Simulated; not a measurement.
# A defect in a wire: Fe wire along [100], 3 atoms a period, O in place of one Fe, part 3 of 4

Wanted: the relaxed defect and the transmission past it, beside the channels of the perfect wire.

DFT PBE, plane waves, PAW; relaxation of a wire's period (the session's first sound run).

So far. Step 2 (The relaxed wire): The cell's length comes to 2.556 Å with an absolute moment of 9.66 μB a cell. Step 3 (The perfect wire): At the computed energy nearest the Fermi level there are 3 spin-up and 3 spin-down channels.

### Step 4. Relaxing the junction (continued)

Level of this step: DFT PBE, plane waves, PAW; relaxation of a junction in a wire, ends held.

Step by step:

```tsv
step	energy less that of the first step (eV)	largest force component (eV/Å)
1	0.0000	1.9312
2	-0.3982	1.3618
3	-0.6159	0.4463
4	-0.6547	0.1754
5	-0.7093	0.1939
6	-0.7735	0.3435
7	-0.8735	0.2438
8	-0.9387	0.0908
9	-0.9492	0.0898
10	-0.9392	0.2557
11	-0.9582	0.0261
12	-0.9618	0.0289
```

Relaxation step 10 was tried and not accepted.

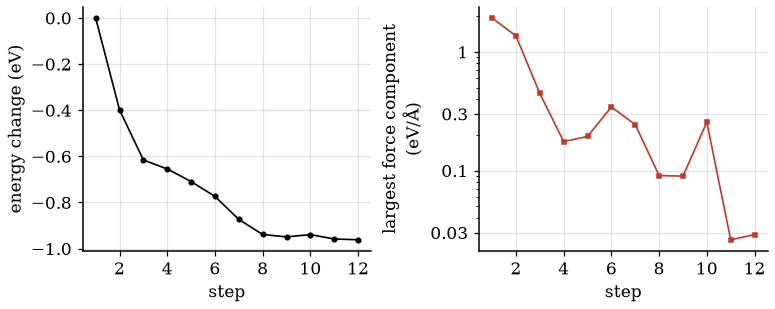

Energy and largest force along the relaxation.

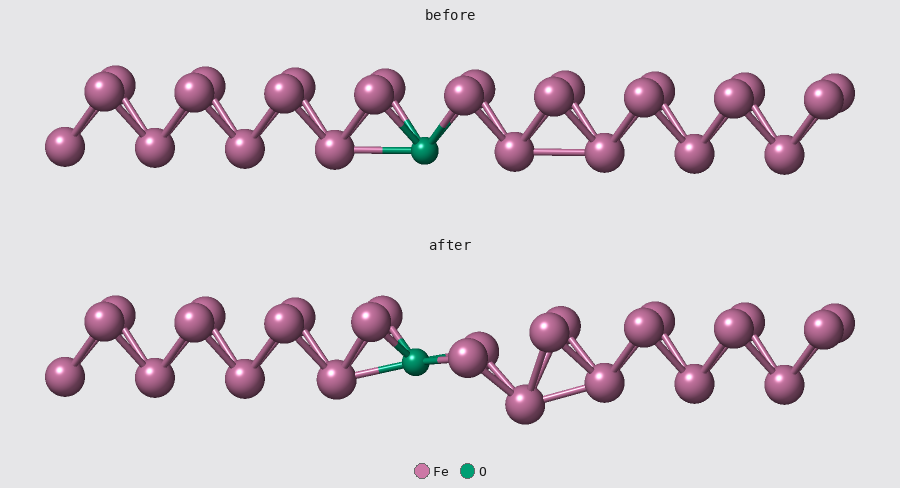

Before and after, at one scale.

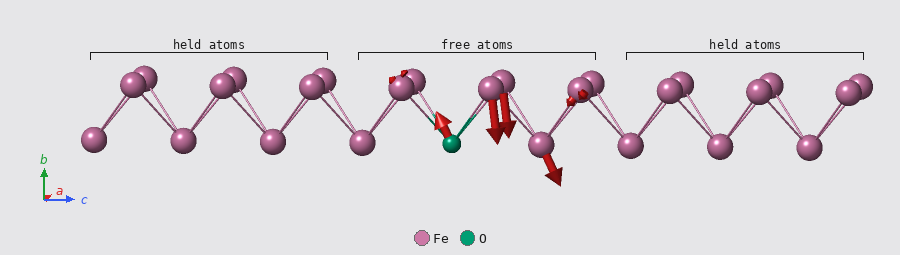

Displacements in the relaxation, exaggerated; the longest in the cell stands for 0.92 Å.

The atoms that moved most (Å):

```tsv
atom	dx	dy	dz	length
Fe14	-0.004	-0.911	0.111	0.918
Fe15	0.004	-0.911	0.111	0.918
Fe16	0.000	-0.641	0.301	0.708
O13	0.000	0.522	-0.254	0.581
Fe17	-0.028	-0.163	-0.128	0.209
Fe18	0.028	-0.163	-0.128	0.209
Fe12	0.021	0.074	-0.082	0.112
Fe11	-0.021	0.074	-0.082	0.112
```

Final coordinates:

```cif
data_structure
_symmetry_space_group_name_H-M 'P 1'
_symmetry_Int_Tables_number 1
_cell_length_a 9.6300
_cell_length_b 8.2150
_cell_length_c 23.0075
_cell_angle_alpha 90.000
_cell_angle_beta 90.000
_cell_angle_gamma 90.000
_cell_volume 1820.13
loop_
_atom_site_label
_atom_site_type_symbol
_atom_site_fract_x
_atom_site_fract_y
_atom_site_fract_z
_atom_site_occupancy
Fe1 Fe 0.50000 0.39407 0.00000 1
Fe2 Fe 0.38199 0.59602 0.05556 1
Fe3 Fe 0.61801 0.59602 0.05556 1
Fe4 Fe 0.50000 0.39407 0.11111 1
Fe5 Fe 0.38199 0.59602 0.16667 1
Fe6 Fe 0.61801 0.59602 0.16667 1
Fe7 Fe 0.50000 0.39407 0.22222 1
Fe8 Fe 0.38199 0.59602 0.27778 1
Fe9 Fe 0.61801 0.59602 0.27778 1
Fe10 Fe 0.50000 0.39477 0.33568 1
Fe11 Fe 0.37982 0.60505 0.38533 1
Fe12 Fe 0.62018 0.60505 0.38533 1
O13 O 0.50000 0.45760 0.43338 1
Fe14 Fe 0.38161 0.48511 0.50482 1
Fe15 Fe 0.61839 0.48511 0.50482 1
Fe16 Fe 0.50000 0.31607 0.56865 1
Fe17 Fe 0.37905 0.57617 0.60553 1
Fe18 Fe 0.62095 0.57617 0.60553 1
Fe19 Fe 0.50000 0.39407 0.66667 1
Fe20 Fe 0.38199 0.59602 0.72222 1
Fe21 Fe 0.61801 0.59602 0.72222 1
Fe22 Fe 0.50000 0.39407 0.77778 1
Fe23 Fe 0.38199 0.59602 0.83333 1
Fe24 Fe 0.61801 0.59602 0.83333 1
Fe25 Fe 0.50000 0.39407 0.88889 1
Fe26 Fe 0.38199 0.59602 0.94444 1
Fe27 Fe 0.61801 0.59602 0.94444 1
```

This step gave:

```yaml
energy_at_zero_smearing: -117008.5363 eV
total_moment: 81.51 μB
absolute_moment: 83.82 μB
```

Site moment by element, in μB:

```tsv
element	atoms	mean	spread (r.m.s.)	least	largest
Fe	26	2.80	0.05	2.64	2.88
O	1	0.17	0.00	0.17	0.17
```

The atoms farthest from the mean of their element:

```tsv
atom	x, y, z (Å)	site moment (μB)
Fe19	4.82, 3.24, 15.34	2.64
Fe14	3.67, 3.99, 11.61	2.69
Fe15	5.96, 3.99, 11.61	2.69
Fe17	3.65, 4.73, 13.93	2.88
Fe18	5.98, 4.73, 13.93	2.88
Fe10	4.82, 3.24, 7.72	2.87
Fe11	3.66, 4.97, 8.87	2.76
Fe12	5.97, 4.97, 8.87	2.76
```

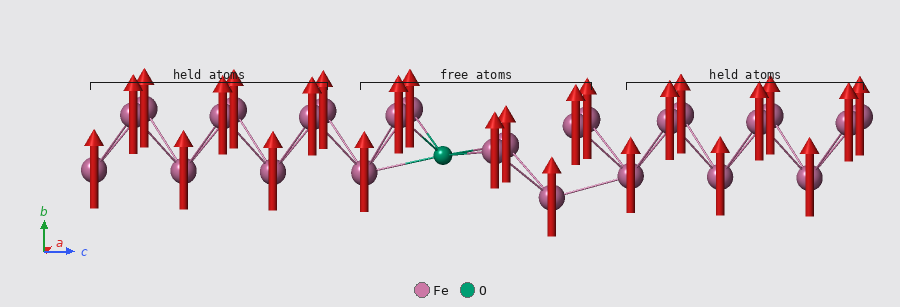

Site moment as arrows, the longest 2.88 μB. Up and down stand for the sign. Arrows give size and sign along the axis of quantisation, drawn up and down the page.

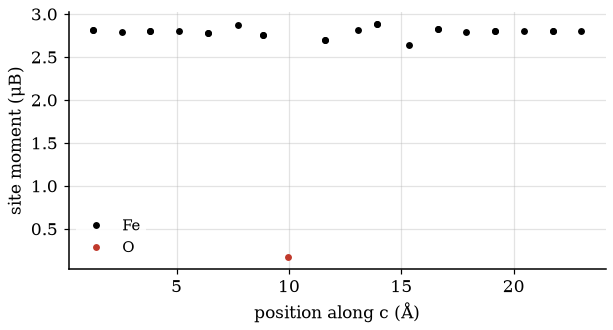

Site moment along the cell.

The largest force component on a free atom ends at 0.029 eV/Å, under the limit of 0.07. O ends nearest to Fe at 2.01 Å, Fe at 2.01 Å, Fe at 2.01 Å, Fe at 2.01 Å and Fe at 2.31 Å; its sphere holds +0.17 μB. 3 atoms of the wire itself, hydrogen apart, moved by over 0.45 Å, up to 0.92 Å.

### Step 5. Transmission

This step: DFT PBE, plane waves, PAW; transmission of a junction in a wire.

The cell is now read as a scatterer between two semi-infinite leads, named by two sites one period apart. The scattering states in its self-consistent potential are matched to the leads' states at each energy. One point across is taken, as for a wire in vacuum.

The input, input.yaml:

```yaml
crystal:
  lattice:
    - [9.63, 0.0, 0.0]
    - [0.0, 8.215, 0.0]
    - [0.0, 0.0, 23.0075098835]
  atoms:
    - { symbol: Fe, position: [0.5, 0.394074805, -1.0e-10], spin: 2.82 }
    - { symbol: Fe, position: [0.38199038, 0.596024071, 0.0555555559], spin: 2.81 }
    - { symbol: Fe, position: [0.61800962, 0.596024071, 0.0555555559], spin: 2.81 }
    - { symbol: Fe, position: [0.5, 0.394074805, 0.1111111109], spin: 2.82 }
    - { symbol: Fe, position: [0.38199038, 0.596024071, 0.1666666669], spin: 2.81 }
    - { symbol: Fe, position: [0.61800962, 0.596024071, 0.1666666669], spin: 2.81 }
    - { symbol: Fe, position: [0.5, 0.394074805, 0.2222222219], spin: 2.82 }
    - { symbol: Fe, position: [0.38199038, 0.596024071, 0.2777777779], spin: 2.81 }
    - { symbol: Fe, position: [0.61800962, 0.596024071, 0.2777777779], spin: 2.81 }
    - { symbol: Fe, position: [0.5, 0.3947668388, 0.3356761164], spin: 2.87 }
    - { symbol: Fe, position: [0.3798191256, 0.6050515811, 0.3853288411], spin: 2.76 }
    - { symbol: Fe, position: [0.6201808744, 0.6050515811, 0.3853288411], spin: 2.76 }
    - { symbol: O, position: [0.5, 0.4576003864, 0.4333833329], spin: 0.17 }
    - { symbol: Fe, position: [0.3816078947, 0.4851121136, 0.5048176433], spin: 2.69 }
    - { symbol: Fe, position: [0.6183921053, 0.4851121136, 0.5048176433], spin: 2.69 }
    - { symbol: Fe, position: [0.5, 0.3160738779, 0.5686475274], spin: 2.82 }
    - { symbol: Fe, position: [0.3790462726, 0.5761717953, 0.6055304564], spin: 2.88 }
    - { symbol: Fe, position: [0.6209537274, 0.5761717953, 0.6055304564], spin: 2.88 }
    - { symbol: Fe, position: [0.5, 0.394074805, 0.6666666669], spin: 2.82 }
    - { symbol: Fe, position: [0.38199038, 0.596024071, 0.7222222219], spin: 2.81 }
    - { symbol: Fe, position: [0.61800962, 0.596024071, 0.7222222219], spin: 2.81 }
    - { symbol: Fe, position: [0.5, 0.394074805, 0.7777777779], spin: 2.82 }
    - { symbol: Fe, position: [0.38199038, 0.596024071, 0.8333333329], spin: 2.81 }
    - { symbol: Fe, position: [0.61800962, 0.596024071, 0.8333333329], spin: 2.81 }
    - { symbol: Fe, position: [0.5, 0.394074805, 0.8888888889], spin: 2.82 }
    - { symbol: Fe, position: [0.38199038, 0.596024071, 0.9444444444], spin: 2.81 }
    - { symbol: Fe, position: [0.61800962, 0.596024071, 0.9444444444], spin: 2.81 }
magnetization:
  spin_polarized: true
kpoints:
  mp_grid: { grid: [1, 1, 4] }
scf:
  occupations: { method: fermi_dirac, width: 0.05 }
hamiltonian:
  xc: pbe
output:
  transmission:
    e_range: [-1.5, 1.5]
    de: 0.05
    kmesh: [1, 1]
    reduced_basis: true
    leads: [[24, 0]]
  dos: { projected: true, e_range: [-4, 3] }
  write_potential: true
  write_density: true
  volumetric_format: npy
  elf: true
basis:
  ecutwfc: "340 eV"
```

On the command line:

```sh
dft run input.yaml --threads 8 --pin off --max-ram 16384MiB --backend cpu --events-out ev --progress --plain --runs-dir out
```

Numbers of over 12 decimals in the logs are rounded to 6 here.

Output:

```text
[...]
Crystal: 27 atoms, lattice volume = 1820.134 Å³
Basis set: ecut = 340 eV, 25917 PW (Γ)
Bands: 298, of which v1, the nominal top of the filled ones, is band 211 counted from 1 (210 counted from 0)
Symmetry: 2 space group operations
[...]
k-points: 3 of 4 (time reversal used)
[...]
Starting moments: Σ|m| = 73.16 μB on 27 of 27 sites
[...]
SCF iter   1: F=—  HF=-116997.057436 eV  |F-HF|=—  |Δ(HF+E_count)|=         —  Δρ=2.97e-2 (↑2.97e-2 ↓2.74e-2)  dr2=8.43e1  dr2_m=8.92e0  M=78.759 μB ∫|m|=79.373 μB  β_m=0.30  ethr=3.10e-3  ⟨swp⟩=8.0  Hψ=8268  notcnv=0  defer=20
[...]
SCF iter  16: F=-117008.624235 eV  HF=-117008.624235 eV  |F-HF|=7.86e-10  |Δ(HF+E_count)|=   4.31e-9  Δρ=4.66e-7 (↑2.35e-7 ↓4.66e-7)  dr2=5.49e-9  dr2_m=7.67e-10  M=82.069 μB ∫|m|=84.376 μB  ethr=4.52e-12  ⟨swp⟩=13.7  Hψ=9039  notcnv=0
SCF 1 converged in 16 iterations: F = -117008.624235 eV  dr2 = 5.49e-9
[...]
transmission: 52 of 312 steps passed
transmission: 78 of 312 steps passed
[...]
transmission: 312 of 312 steps passed
WARN: The output density's exchange-correlation potential varies sharply where the density is thin. Do not read a vacuum level from v_tot or v_xc, or from such a field of the output density. On a cell that repeats whose density bears no net charge and no dipole along the vacuum's axis use v_es (v_loc + v_h of the components); under efield.dipole_correction with no amplitude use v_es + v_field, which holds any externa [...]
SCF converged after 16 iterations
Magnetization: 82.0686 μB (252.0343 up, 169.9657 down)
Absolute magnetization: 84.3888 μB (∫|ρ↑−ρ↓|, with the PAW one-centre terms)
[...]
Per-site moments (μB) at R_I (Å): [(2.828749, 0.982892), (2.818325, 0.937557), (2.818325, 0.937557), (2.813667, 0.982892), (2.816502, 0.937557), (2.816502, 0.937557), (2.816208, 0.982892), (2.802520, 0.937557), (2.802520, 0.937557), (2.876970, 0.951431), (2.775657, 0.827995), (2.775657, 0.827995), (0.177621, 0.827995), (2.684062, 0.830358), (2.684062, 0.830358), (2.814447, 0.957222), (2.891697, 0.960947), (2.891697, 0.960947), (2.652524, 0.967083), (2.834885, 0.937557), (2.834885, 0.937557), (2.797509, 0.982892), (2.811206, 0.937557), (2.811206, 0.937557), (2.810452, 0.982892), (2.813557, 0.937557), (2.813557, 0.937557)]
Free energy (F): -117008.624235 eV
[...]
Internal energy: -117008.402863 eV  (E = F + TS)
E sigma→0 (E₀):  -117008.513549 eV
Entropy (-TS):   -0.221372 eV (-8.199 meV/atom)
Fermi energy:    0.022788 eV
[...]
--- Band table (eV; the first three rows and the last of 6) ---
  k-point 0 ↑: bands = [... 207 lower, -1.8219, -1.7684, -1.7550, -1.7475, -1.7286, -1.6700, -1.6407, -1.6324, ... 83 higher]
  k-point 1 ↑: bands = [... 207 lower, -1.8027, -1.7754, -1.7531, -1.7364, -1.7204, -1.6915, -1.6404, -1.6333, ... 83 higher]
  k-point 2 ↑: bands = [... 207 lower, -1.7979, -1.7818, -1.7521, -1.7305, -1.6981, -1.6868, -1.6552, -1.6405, ... 83 higher]
  k-point 2 ↓: bands = [... 207 lower, 1.1170, 1.1334, 1.1388, 1.1501, 1.1573, 1.2053, 1.2112, 1.2153, ... 83 higher]
--- Transmission ---
  basis      : 565 plane waves across, 26 finite elements along
  points     : 1, standing for a mesh of 1 x 1
[...]
crystal 0  : Fe3, at the sites [24, 0], period 2.5564 Å, over 15.34 Å; its Hamiltonian steps by up to 29.4 meV: too much for a lead, lay more layers or, if its atoms are ordered, name the step of that order
[...]
channels       : 3.000000e0 up, 3.000000e0 down
[...]
junction   : crystal 0 to crystal 0, -0.64 to 19.81 Å
    transmission   : 1.122571e0 up, 9.235244e-1 down
    error estimate : 1.238015e-5 up, 3.087138e-5 down from the reduction of the transverse basis, at the most 1.193088e-3 at 1.450000 eV
[...]
```

Elapsed: 4.9 min, on 8 threads of Arm Neoverse V2, shared host; peak memory 7.7 GiB; 28 min of CPU time.

Numbers from this step:

| Property | Result |
| --- | --- |
| energy at zero smearing | -117008.5135 eV |
| total moment | 82.07 μB |
| absolute moment | 84.39 μB |
| transmission at the energy nearest the Fermi level, spin up | 1.123 |
| transmission at the energy nearest the Fermi level, spin down | 0.9235 |
| step of the lead's Hamiltonian | 29.4 meV |

The transmission by energy, zero at the Fermi level:

```tsv
energy (eV)	spin up	spin down
-1.400	1.60	0.0144
-1.350	1.63	0.00251
-1.200	0.602	0.0317
-1.000	1.92	0.00175
-0.900	1.99	0.453
-0.800	1.25	0.132
-0.600	0.606	0.489
-0.400	0.821	0.176
-0.200	0.996	1.17
0.000	1.12	0.924
0.200	1.22	1.27
0.400	1.29	0.368
0.600	1.35	0.936
0.800	1.39	0.851
1.000	1.43	0.845
1.050	1.45	0.950
1.200	0.921	1.45
1.250	0.849	1.77
1.400	0.811	0.106
1.450	0.815	2.35
```

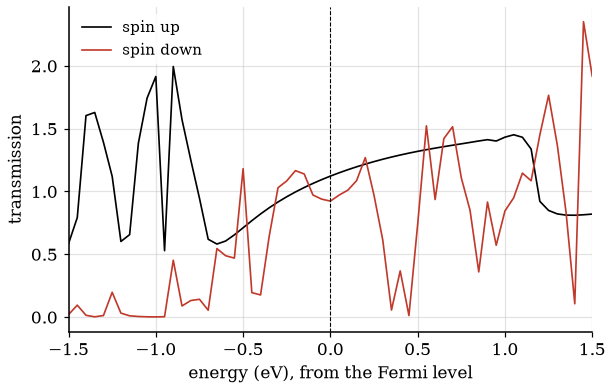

Transmission, plotted against energy.

Table of open channels of the lead by energy, zero at the Fermi level:

```tsv
energy (eV)	spin up	spin down
-1.400	6	1
-1.200	4	1
-1.000	6	2
-0.800	4	2
-0.600	3	3
-0.400	3	3
-0.200	3	5
0.000	3	3
0.200	3	4
0.400	3	2
0.600	3	3
0.800	3	3
1.000	4	2
1.200	3	6
1.400	3	3
```

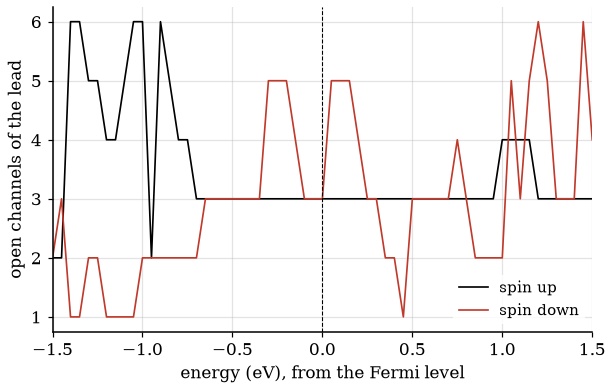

Open channels of the lead against energy.

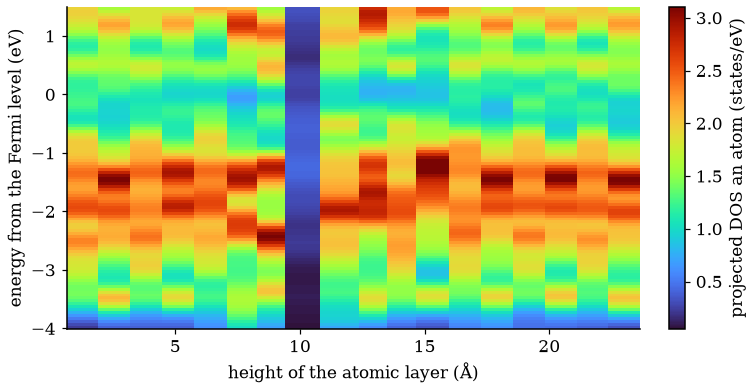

Projected DOS an atom over height of the atomic layer and energy from the Fermi level.  broadened by a Gaussian of 0.15 eV, since few k-points sample the long cell.

Site moment by element, in μB:

```tsv
element	atoms	mean	spread (r.m.s.)	least	largest
Fe	26	2.80	0.05	2.65	2.89
O	1	0.18	0.00	0.18	0.18
```

The atoms farthest from the mean of their element:

```tsv
atom	x, y, z (Å)	site moment (μB)
Fe19	4.82, 3.24, 15.34	2.65
Fe14	3.67, 3.99, 11.61	2.68
Fe15	5.96, 3.99, 11.61	2.68
Fe17	3.65, 4.73, 13.93	2.89
Fe18	5.98, 4.73, 13.93	2.89
Fe10	4.82, 3.24, 7.72	2.88
Fe21	5.95, 4.90, 16.62	2.83
Fe20	3.68, 4.90, 16.62	2.83
```

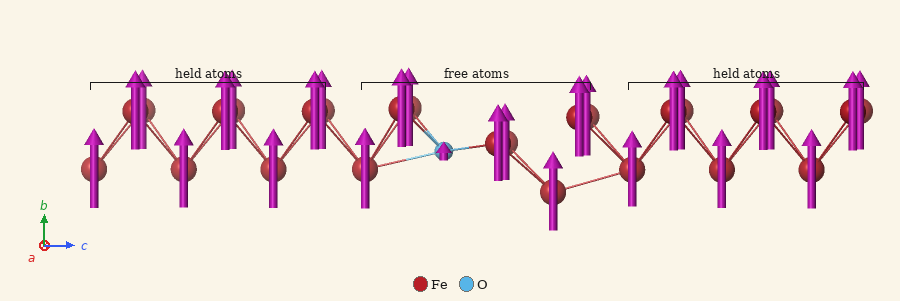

Site moment as arrows, the longest 2.89 μB. Up and down stand for the sign. Arrows give size and sign along the axis of quantisation, drawn up and down the page. Each arrow also spans its atom, so small moments look longer than they are.

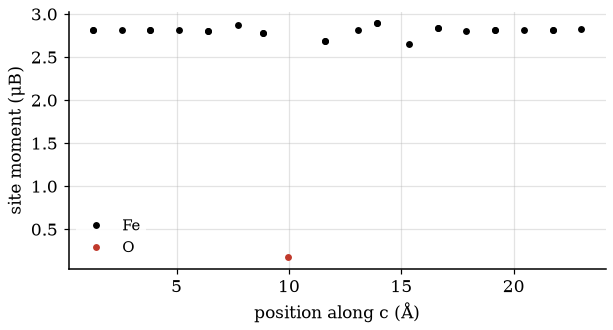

Site moment along the cell.

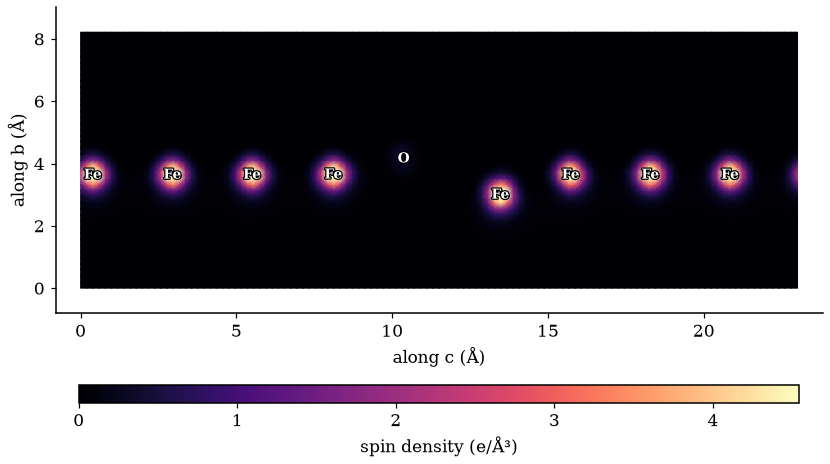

Spin density in the cb plane at fractional x = 0.500, with atoms of Fe and O within 0.2 Å of it.

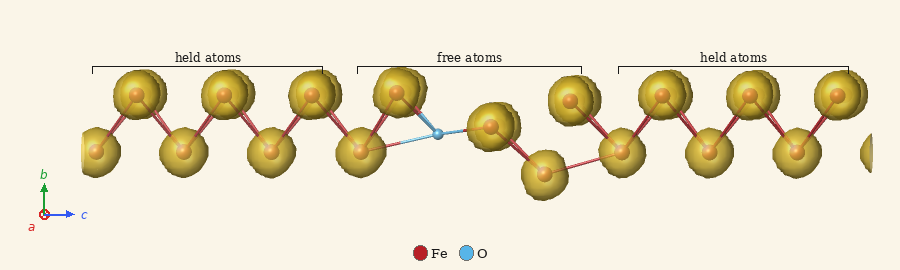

Surface of spin density = 0.46 e/Å³, which holds about 70 % of the integral of its size.

(Continued in part 4 of 4.)

[Logs are printed without paths, hosts, clocks, repeated set-up lines and the standing remarks that a program may print on its own settings, such as how far it seeks lower states.]

[Hosts, paths, dates, database ids (printed as entryN), source tags and the programs' standing remarks are cut or masked in the printed files.]
